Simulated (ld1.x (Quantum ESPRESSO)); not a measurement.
**Pseudopotential generation for cerium: TM, PBE**

Do these settings give a usable potential? It is generated, then checked for transferability, scattering, ghosts and hardness.

Program: ld1.x (Quantum ESPRESSO) 7.5. Reference atom: PBE, scalar-relativistic, spherical and spin-unpolarised. All values are calculated.

**1. Starting point**

The settings as typed:

```json
{"element": "cerium (Ce, Z = 58)", "type": "norm-conserving Troullier–Martins (Kleinman–Bylander form)", "frozen core": "[Xe]", "valence charge": "4", "reference configuration": "4f1 5d1 6s2 6p0", "partial waves": "6s (bound): rc 3.45 bohr; 6p (bound, empty): rc 3.35 bohr; 5d (bound): rc 3.70 bohr; 4f (bound): rc 1.20 bohr", "local potential": "all-electron potential smoothed inside 1.45 bohr (lloc = -1)", "core correction": "a·sin(br)/r model core inside 0.85 bohr"}
```

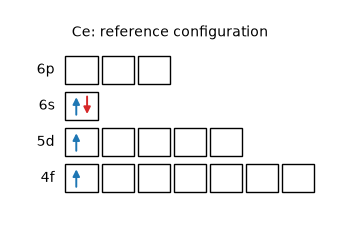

The outer shells as boxes. The arrows follow Hund's rule for the drawing; the calculation itself is spin-unpolarised.

An earlier all-electron run gives the scale for the radii.

All-electron outer shells of the reference configuration (PBE, scalar-relativistic, ld1.x):

| shell | level (eV) | outermost node (bohr) | outermost maximum (bohr) |
| --- | --- | --- | --- |
| 5s | -40.59 | 0.75 | 1.37 |
| 5p | -23.22 | 0.81 | 1.55 |
| 4f | -5.38 | – | 0.71 |
| 6s | -3.74 | 1.82 | 3.72 |
| 5d | -3.06 | 0.92 | 2.15 |
| 6p | -1.35 | 2.16 | 4.90 |

**2. Generating the potential**

Contents of Ce.in:

```
 &input
   title='Ce', zed=58., rel=1, dft='PBE', iswitch=3,
   config='[Xe] 4f1 5d1 6s2 6p0',
   nld=4, rlderiv=4.00, eminld=-2.0, emaxld=5.0, deld=0.02
 /
 &inputp
   pseudotype=2, tm=.true., lloc=-1, rcloc=1.45,
   nlcc=.true., rcore=0.85,
   file_pseudopw='Ce.UPF', file_wfcaegen='ae.wfc', file_wfcncgen='nc.wfc', file_beta='beta', file_chi='chi'
 /
4
6S  1  0   2.00   0.00  3.45  3.45  0.0
6P  2  1   0.00   0.00  3.35  3.35  0.0
5D  3  2   1.00   0.00  3.70  3.70  0.0
4F  4  3   1.00   0.00  1.20  1.20  0.0
 &test
   configts(1)='4f1 5d1 6s2 6p0'
 /
```

Launch:

```console
$ ld1.x < Ce.in > Ce.out
```

The output, Ce.out (without the banner and most projector matrices):

```text
     Program LD1 v.7.5
     --------------------------- All-electron run ----------------------------

     Ce
     scalar relativistic calculation

     atomic number is 58.00
     dft =PBE   lsd =0 sic =0 latt =0  beta=0.20 tr2=1.0E-14
     Exchange-correlation= PBE
                           (   1   4   3   4   0   0   0)
     mesh =1255 r(mesh) = 100.94310 a.u. xmin = -7.00 dx = 0.01250
     1 Ry =  13.60569312 eV, c = 137.03599908

     n l     nl                  e(Ry)          e(Ha)          e(eV)
     1 0     1S 1( 2.00)     -2959.8822     -1479.9411    -40271.2494
     2 0     2S 1( 2.00)      -473.9186      -236.9593     -6447.9906
     2 1     2P 1( 6.00)      -424.4245      -212.2122     -5774.5890
     3 0     3S 1( 2.00)      -102.0511       -51.0255     -1388.4756
     3 1     3P 1( 6.00)       -86.3125       -43.1563     -1174.3417
     4 0     4S 1( 2.00)       -20.6496       -10.3248      -280.9523
     4 1     4P 1( 6.00)       -15.5126        -7.7563      -211.0600
     3 2     3D 1(10.00)       -63.9638       -31.9819      -870.2723
     5 0     5S 1( 2.00)        -2.9833        -1.4916       -40.5896
     5 1     5P 1( 6.00)        -1.7070        -0.8535       -23.2249
     4 2     4D 1(10.00)        -8.1205        -4.0602      -110.4850
     4 3     4F 1( 1.00)        -0.3955        -0.1978        -5.3816
     5 2     5D 1( 1.00)        -0.2248        -0.1124        -3.0589
     6 0     6S 1( 2.00)        -0.2752        -0.1376        -3.7445
     6 1     6P 1( 0.00)        -0.0991        -0.0495        -1.3482

     final scf error:  9.3E-15 reached in  34 iterations

     Etot =  -17720.920199 Ry,   -8860.460100 Ha, -241105.402090 eV

     Ekin =   18783.408991 Ry,    9391.704496 Ha,  255561.298541 eV
     Encl =  -42926.196824 Ry,  -21463.098412 Ha, -584040.660919 eV
     Eh   =    6840.264268 Ry,    3420.132134 Ha,   93066.536514 eV
     Exc  =    -418.396635 Ry,    -209.198318 Ha,   -5692.576226 eV

     normalization and overlap integrals

     s(1S/1S) =  1.000000  <r> =   0.0246  <r2> =    0.0008  r(max) =   0.0158
     s(2S/2S) =  1.000000  <r> =   0.1052  <r2> =    0.0131  r(max) =   0.0887
     s(2P/2P) =  1.000000  <r> =   0.0924  <r2> =    0.0104  r(max) =   0.0717
     s(3S/3S) =  1.000000  <r> =   0.2786  <r2> =    0.0887  r(max) =   0.2534
     s(3P/3P) =  1.000000  <r> =   0.2767  <r2> =    0.0887  r(max) =   0.2502
     s(4S/4S) =  1.000000  <r> =   0.6373  <r2> =    0.4581  r(max) =   0.5928
     s(4P/4P) =  1.000000  <r> =   0.6748  <r2> =    0.5175  r(max) =   0.6154
     s(3D/3D) =  1.000000  <r> =   0.2536  <r2> =    0.0758  r(max) =   0.2049
     s(5S/5S) =  1.000000  <r> =   1.5175  <r2> =    2.5863  r(max) =   1.3697
     s(5P/5P) =  1.000000  <r> =   1.7596  <r2> =    3.5093  r(max) =   1.5520
     s(4D/4D) =  1.000000  <r> =   0.7442  <r2> =    0.6422  r(max) =   0.6551
     s(4F/4F) =  1.000000  <r> =   1.1051  <r2> =    1.6272  r(max) =   0.7061
     s(5D/5D) =  1.000000  <r> =   2.9518  <r2> =   10.5529  r(max) =   2.1480
     s(6S/6S) =  1.000000  <r> =   4.3478  <r2> =   21.4049  r(max) =   3.7231
     s(6P/6P) =  1.000000  <r> =   5.9220  <r2> =   40.2248  r(max) =   4.9016

     ------------------------ End of All-electron run ------------------------

     --------------------- Generating NC pseudopotential ---------------------

      Generating local potential from pseudized AE potential:
      Matching radius rcloc =   1.4500

      Local pseudo, rcloc= 1.440 Estimated cut-off energy=    11.87 Ry

      Computing core charge for nlcc:

       r > 0.85 : true rho core
       r < 0.85 : rho core = a sin(br)/r    a=  42.72  b=   2.97

      Integrated core pseudo-charge :  24.97

      Wfc   6S  rcut= 3.454  Using Troullier-Martins method

      Wfc   6P  rcut= 3.369  Using Troullier-Martins method

      Wfc   5D  rcut= 3.723  Using Troullier-Martins method

      Wfc   4F  rcut= 1.209  Using Troullier-Martins method

     ------------------- End of pseudopotential generation -------------------

     [... the all-electron block is printed once more ...]


     Computing logarithmic derivative in   3.98815
     Computing logarithmic derivative in   3.98815
     Computing the partial wave expansion
     R is outside the sphere for l=    0 j= 0.00
     R is outside the sphere for l=    1 j= 0.00
     R is outside the sphere for l=    2 j= 0.00
     R is outside the sphere for l=    3 j= 0.00

     ---------------------- Testing the pseudopotential ----------------------

     Ce
     scalar relativistic calculation

     atomic number is 58.00   valence charge is  4.00
     dft =PBE   lsd =0 sic =0 latt =0  beta=0.20 tr2=1.0E-14
     mesh =1255 r(mesh) = 100.94310 xmin = -7.00 dx = 0.01250

     n l     nl             e AE (Ry)        e PS (Ry)    De AE-PS (Ry)
     4 3     4F   1( 1.00)       -0.39554       -0.39549       -0.00005
     3 2     5D   1( 1.00)       -0.22482       -0.22482        0.00000
     1 0     6S   1( 2.00)       -0.27522       -0.27522        0.00000
     2 1     6P   1( 0.00)       -0.09909       -0.09909       -0.00000

     eps = 1.2E-15  iter =  4

     Etot =  -17720.920199 Ry,   -8860.460100 Ha, -241105.402090 eV
     Etotps =   -56.495560 Ry,     -28.247780 Ha,    -768.661246 eV

     Ekin =      23.383519 Ry,      11.691760 Ha,     318.148988 eV
     Encl =     -21.481080 Ry,     -10.740540 Ha,    -292.264981 eV
     Ehrt =       4.726198 Ry,       2.363099 Ha,      64.303202 eV
     Ecxc =     -54.579494 Ry,     -27.289747 Ha,    -742.591851 eV
     (Ecc =     -50.783080 Ry,     -25.391540 Ha,    -690.939004 eV)
     Epseu=      -8.544703 Ry,      -4.272351 Ha,    -116.256605 eV

     ---------------------- End of pseudopotential test ----------------------
```

Wall time 4 s (1 thread of Neoverse-V1, shared host). (Generation and the later configuration tests together.)

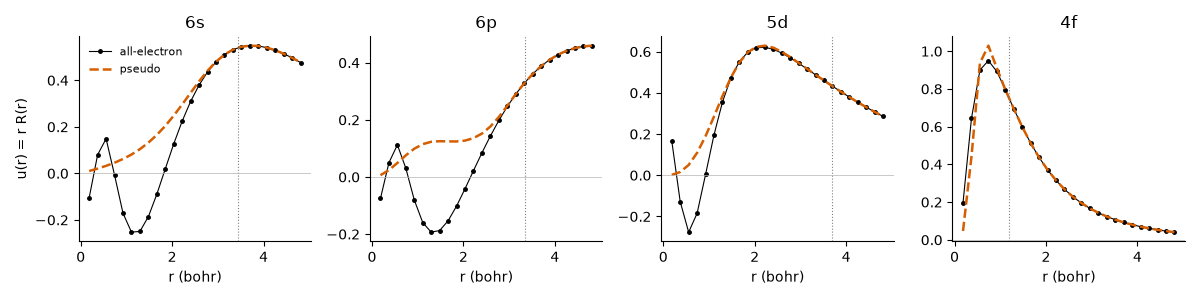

Bound waves of the atom and their pseudo partners (6s, 6p, 5d, 4f), with the matching radii dotted. The curves join 26 sampled radii, too few to resolve the innermost nodes.

**3. Testing the new file in other configurations**

Contents of Ce.test.in:

```
 &input
   title='Ce', zed=58., rel=1, dft='PBE', iswitch=2,
   config='[Xe] 4f1 5d1 6s2 6p0'
 /
 &test
   file_pseudo='Ce.UPF', nconf=8,
   configts(1)='4f1 5d1 6s2 6p0',
   configts(2)='4f1 5d1 6s1 6p0',
   configts(3)='4f1 5d1 6s0 6p0',
   configts(4)='4f1 5d0 6s0 6p0',
   configts(5)='4f1 5d1 6s1.5 6p0',
   configts(6)='4f1 5d1 6s0 6p1',
   configts(7)='4f2 5d0 6s2 6p0',
   configts(8)='4f1 5d1 6s1 6p1'
 /
```

Launch:

```console
$ ld1.x < Ce.test.in > Ce.test.out
```

Ce.test.out, the pseudopotential blocks, each with the warnings that came before it:

```text
     ---------------------- Testing the pseudopotential ----------------------

     Ce
     scalar relativistic calculation

     atomic number is 58.00   valence charge is  4.00
     dft =PBE   lsd =0 sic =0 latt =0  beta=0.20 tr2=1.0E-14
     mesh =1255 r(mesh) = 100.94310 xmin = -7.00 dx = 0.01250

     n l     nl             e AE (Ry)        e PS (Ry)    De AE-PS (Ry)
     4 3     4F   1( 1.00)       -0.39554       -0.39549       -0.00005
     3 2     5D   1( 1.00)       -0.22482       -0.22482        0.00000
     1 0     6S   1( 2.00)       -0.27522       -0.27522        0.00000
     2 1     6P   1( 0.00)       -0.09909       -0.09909       -0.00000

     eps = 1.4E-15  iter =  4

     Etot =  -17720.920199 Ry,   -8860.460100 Ha, -241105.402089 eV
     Etotps =   -56.495559 Ry,     -28.247780 Ha,    -768.661245 eV

     Ekin =      23.383519 Ry,      11.691760 Ha,     318.148988 eV
     Encl =     -21.481080 Ry,     -10.740540 Ha,    -292.264980 eV
     Ehrt =       4.726198 Ry,       2.363099 Ha,      64.303202 eV
     Ecxc =     -54.579494 Ry,     -27.289747 Ha,    -742.591851 eV
     (Ecc =     -50.783080 Ry,     -25.391540 Ha,    -690.939004 eV)
     Epseu=      -8.544703 Ry,      -4.272351 Ha,    -116.256604 eV

     ---------------------- End of pseudopotential test ----------------------

     ---------------------- Testing the pseudopotential ----------------------

     Ce
     [...]
     n l     nl             e AE (Ry)        e PS (Ry)    De AE-PS (Ry)
     4 3     4F   1( 1.00)       -0.82941       -0.82647       -0.00293
     3 2     5D   1( 1.00)       -0.62936       -0.63052        0.00116
     1 0     6S   1( 1.00)       -0.62399       -0.62530        0.00131
     2 1     6P   1( 0.00)       -0.40113       -0.40329        0.00216

     eps = 1.3E-15  iter =  9

     Etot =  -17720.474066 Ry,   -8860.237033 Ha, -241099.332135 eV
     Etotps =   -56.048820 Ry,     -28.024410 Ha,    -762.583049 eV
     dEtot_ae =       0.446133 Ry
     dEtot_ps =       0.446739 Ry,   Delta E=      -0.000606 Ry

     [...]
     ---------------------- End of pseudopotential test ----------------------

     Warning: n=2, l=1 expected 0 nodes, found 1
     ---------------------- Testing the pseudopotential ----------------------

     Ce
     [...]
     n l     nl             e AE (Ry)        e PS (Ry)    De AE-PS (Ry)
     4 3     4F   1( 1.00)       -1.33614       -1.33213       -0.00401
     3 2     5D   1( 1.00)       -1.09179       -1.09670        0.00492
     1 0     6S   1( 0.00)       -1.01157       -1.01598        0.00440
     2 1     6P   1( 0.00)       -0.74086       -0.74086        0.00000

     eps = 6.3E-17  iter =  7

     Etot =  -17719.659619 Ry,   -8859.829810 Ha, -241088.251027 eV
     Etotps =   -55.231496 Ry,     -27.615748 Ha,    -751.462781 eV
     dEtot_ae =       1.260580 Ry
     dEtot_ps =       1.264064 Ry,   Delta E=      -0.003484 Ry

     [...]
     ---------------------- End of pseudopotential test ----------------------

     ---------------------- Testing the pseudopotential ----------------------

     Ce
     [...]
     n l     nl             e AE (Ry)        e PS (Ry)    De AE-PS (Ry)
     4 3     4F   1( 1.00)       -2.10539       -2.17137        0.06598  !
     3 2     5D   1( 0.00)       -1.73911       -1.77606        0.03695  !
     1 0     6S   1( 0.00)       -1.51986       -1.53667        0.01681  !
     2 1     6P   1( 0.00)       -1.18253       -1.18253        0.00000

     eps = 5.1E-17  iter =  5

     Etot =  -17718.250004 Ry,   -8859.125002 Ha, -241069.072228 eV
     Etotps =   -53.802624 Ry,     -26.901312 Ha,    -732.021985 eV
     dEtot_ae =       2.670196 Ry
     dEtot_ps =       2.692936 Ry,   Delta E=      -0.022740 Ry

     [...]
     ---------------------- End of pseudopotential test ----------------------

     ---------------------- Testing the pseudopotential ----------------------

     Ce
     [...]
     n l     nl             e AE (Ry)        e PS (Ry)    De AE-PS (Ry)
     4 3     4F   1( 1.00)       -0.60249       -0.60083       -0.00166
     3 2     5D   1( 1.00)       -0.41909       -0.41938        0.00029
     1 0     6S   1( 1.50)       -0.44456       -0.44500        0.00044
     2 1     6P   1( 0.00)       -0.24457       -0.24496        0.00039

     eps = 8.7E-15  iter =  9

     Etot =  -17720.740769 Ry,   -8860.370385 Ha, -241102.960819 eV
     Etotps =   -56.315992 Ry,     -28.157996 Ha,    -766.218106 eV
     dEtot_ae =       0.179430 Ry
     dEtot_ps =       0.179567 Ry,   Delta E=      -0.000137 Ry

     [...]
     ---------------------- End of pseudopotential test ----------------------

     ---------------------- Testing the pseudopotential ----------------------

     Ce
     [...]
     n l     nl             e AE (Ry)        e PS (Ry)    De AE-PS (Ry)
     4 3     4F   1( 1.00)       -0.90844       -0.88355       -0.02489  !
     3 2     5D   1( 1.00)       -0.69102       -0.68323       -0.00779  !
     1 0     6S   1( 0.00)       -0.66764       -0.66427       -0.00337
     2 1     6P   1( 1.00)       -0.44238       -0.44115       -0.00123

     eps = 2.2E-16  iter = 12

     Etot =  -17720.249884 Ry,   -8860.124942 Ha, -241096.281981 eV
     Etotps =   -55.826086 Ry,     -27.913043 Ha,    -759.552595 eV
     dEtot_ae =       0.670316 Ry
     dEtot_ps =       0.669473 Ry,   Delta E=       0.000842 Ry

     [...]
     ---------------------- End of pseudopotential test ----------------------

     BEWARE! Errors in PS-KS equations
     Warning: n=1, l=0 expected 0 nodes, found 1
     Warning: n=3, l=2 expected 0 nodes, found 2
     Warning: n=4, l=3 expected 0 nodes, found 1
     ---------------------- Testing the pseudopotential ----------------------

     Ce
     [...]
     n l     nl             e AE (Ry)        e PS (Ry)    De AE-PS (Ry)
     4 3     4F   1( 2.00)       -0.04597       -0.00699       -0.03898  !
     3 2     5D   1( 0.00)       -0.15552       -0.15552        0.00000
     1 0     6S   1( 2.00)       -0.25152       -0.25152        0.00000
     2 1     6P   1( 0.00)       -0.09260       -0.09260        0.00000

     eps = 3.8E-15  iter = 20

     Etot =  -17720.943238 Ry,   -8860.471619 Ha, -241105.715550 eV
     Etotps =   -51.300101 Ry,     -25.650051 Ha,    -697.973433 eV
     dEtot_ae =      -0.023039 Ry
     dEtot_ps =       5.195458 Ry,   Delta E=      -5.218497 Ry

     [...]
     ---------------------- End of pseudopotential test ----------------------

     ---------------------- Testing the pseudopotential ----------------------

     Ce
     [...]
     n l     nl             e AE (Ry)        e PS (Ry)    De AE-PS (Ry)
     4 3     4F   1( 1.00)       -0.47843       -0.47328       -0.00515  !
     3 2     5D   1( 1.00)       -0.29073       -0.29049       -0.00024
     1 0     6S   1( 1.00)       -0.32100       -0.32104        0.00004
     2 1     6P   1( 1.00)       -0.13708       -0.13680       -0.00028

     eps = 7.0E-15  iter = 13

     Etot =  -17720.740145 Ry,   -8860.370073 Ha, -241102.952328 eV
     Etotps =   -56.315276 Ry,     -28.157638 Ha,    -766.208366 eV
     dEtot_ae =       0.180054 Ry
     dEtot_ps =       0.180283 Ry,   Delta E=      -0.000229 Ry

     [...]
     ---------------------- End of pseudopotential test ----------------------
```

1 test gave no usable energy difference (4f2 5d0 6s2 6p0).

Energies count from the reference configuration 4f1 5d1 6s2 6p0; the error is all-electron less pseudo. A star marks tests that logged a warning. The frozen-core shift comes from a second all-electron run, not shown, with the core orbitals held at their reference shape; it is that run's ΔE less the relaxed one.

```csv
valence configuration,charge,ΔE all-electron (eV),error AE − PS (meV),frozen-core shift (meV)
4f1 5d1 6s1 6p0,+1,6.070,-8.2,+6.2
4f1 5d1 6s0 6p0 *,+2,17.151,-47,+49
4f1 5d0 6s0 6p0,+3,36.330,-309,+457
4f1 5d1 6s1.5 6p0,+0.5,2.441,-1.9,+1.3
4f1 5d1 6s0 6p1,+1,9.120,+11,+20
4f1 5d1 6s1 6p1,0,2.450,-3.1,+3.2
```

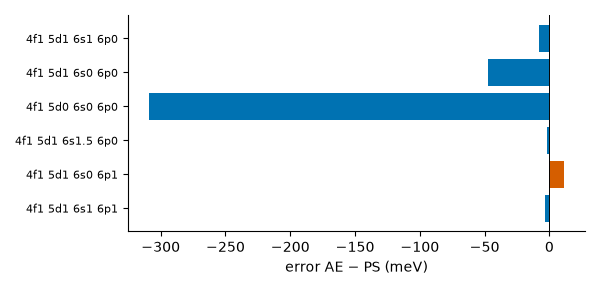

Error of the potential in each test configuration.

**4. Scattering by logarithmic derivatives**

Taken from the files of the generation run. The phase is arctan(r·u′/u) with u = r·R, unwrapped, with energies in Ry. A pole is an energy at which the radial function vanishes at the test radius. The pseudo phase is shifted by a multiple of π to meet the all-electron one at the reference energy. Levels narrower than the energy grid can be missing from the poles. The last column is the largest difference on the grid between −1 and +1 Ry.

| channel | radius (bohr) | reference (Ry) | poles AE | poles PS | window around the reference with phases within 0.05 rad (Ry) | largest difference near zero (rad) |
| --- | --- | --- | --- | --- | --- | --- |
| s | 3.99 | -0.28 | 0.71, 4.78 | -1.20, 0.71, 4.14 | -1.1 to 1.8 | 0.008 |
| p | 3.99 | -0.10 | -1.68, 1.43 | 0.48, 2.30 | -1.5 to 0.1 | 2.637 |
| d | 3.99 | -0.22 | 0.02, 2.81 | 0.02, 2.76 | below 3.9 | 0.001 |
| f | 3.99 | -0.40 | -0.38, 1.78, 4.88 | -0.38, 1.80 | below 2.8 | 0.015 |

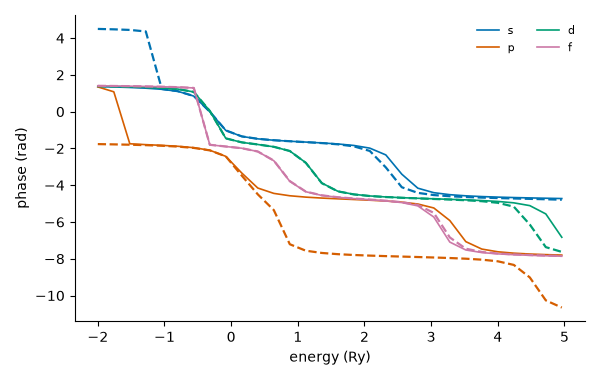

All-electron (solid) and pseudo (dashed) phases against energy.

**5. Plane-wave convergence, by spherical Bessel functions**

A separate test, outside the generator: the pseudo-atom's Hamiltonian at the reference potential is diagonalised in spherical Bessel functions j_l(qr) that vanish at 20 bohr, with q² up to the cutoff.

All-electron valence levels (Ry): 6s -0.2752, 6p -0.0991, 5d -0.2248, 4f -0.3955. The lowest levels of each channel (Ry) by cutoff; the last column sums, over occupied levels, occupation times the distance from the level at 400 Ry. A positive value at high cutoff is not a bound level.

```csv
cutoff (Ry),s #1,s #2,s #3,p #1,p #2,d #1,f #1,Σ f·Δε (mRy)
8,-9.3250,-0.2751,0.0006,-1.1597,-0.0942,-0.2113,0.0902,499.4
15,-11.8346,-0.2752,0.0001,-2.9173,-0.0989,-0.2248,0.0901,485.7
25,-13.0127,-0.4878,-0.2752,-3.8289,-0.0990,-0.2248,0.0901,485.6
40,-13.3646,-1.0890,-0.2752,-4.1748,-0.0990,-0.2248,0.0901,485.5
55,-13.3996,-1.1952,-0.2752,-4.2398,-0.0990,-0.2248,0.0900,485.5
70,-13.4034,-1.2118,-0.2752,-4.2480,-0.0990,-0.2248,0.0900,485.4
100,-13.4040,-1.2146,-0.2752,-4.2495,-0.0990,-0.2248,0.0888,484.3
140,-13.4040,-1.2146,-0.2752,-4.2495,-0.0990,-0.2248,-0.2675,128.0
200,-13.4040,-1.2146,-0.2752,-4.2495,-0.0990,-0.2248,-0.3926,2.9
230,-13.4040,-1.2146,-0.2752,-4.2495,-0.0990,-0.2248,-0.3952,0.3
300,-13.4040,-1.2146,-0.2752,-4.2495,-0.0990,-0.2248,-0.3953,0.1
400,-13.4040,-1.2146,-0.2752,-4.2495,-0.0990,-0.2248,-0.3955,0.0
```

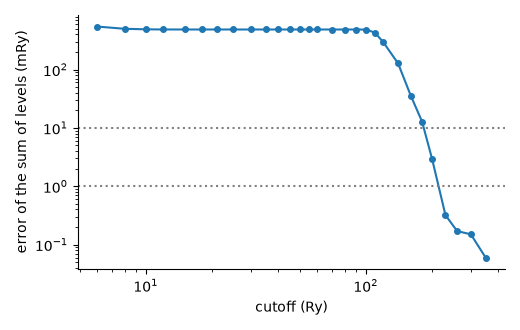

Occupation-weighted error of the valence levels against the cutoff; the dotted lines mark 10 and 1 mRy.

The sum stays within 10 mRy from 200 Ry and within 1 mRy from 230 Ry. The sum leaves out empty levels, which can need more. Ghost test: ghost states, bound below the all-electron valence or empty levels of the same l: s at -182.4 eV, p at -57.8 eV, s at -16.5 eV.

**6. Summary of results**

| quantity | value |
| --- | --- |
| cutoffs for 10 and 1 mRy, occupied levels | 200 Ry and 230 Ry |
| bound ghosts | s at -182.37 eV, p at -57.82 eV, s at -16.53 eV |
| largest test error (AE − PS) | -309 meV, for 4f1 5d0 6s0 6p0 (1 test unsolved) |
| largest phase difference near zero energy, channels read | 2.637 rad |

**Reading.** It has a bound ghost (s, p), a state that the atom doesn't have, and that rules the file out. The worst unpolarised test, 4f1 5d0 6s0 6p0, is off by 309 meV on 36.3 eV; by total energies transferability rates as poor. Of the tests 1 gave no usable energy difference, which is a warning in itself. It counts as very hard, with 200 Ry needed at the looser tolerance. The slowest occupied level is 4f: taken alone it needs 230 Ry to come within 1 mRy, against 12 Ry for 5d. Of the channels read, p scatters worst near zero energy, by up to 2.64 rad. The pseudo curves have poles with no partner nearby in the atom's: s at -1.20 Ry, p at 0.48 Ry. At positive energy that is a spurious or a displaced resonance.
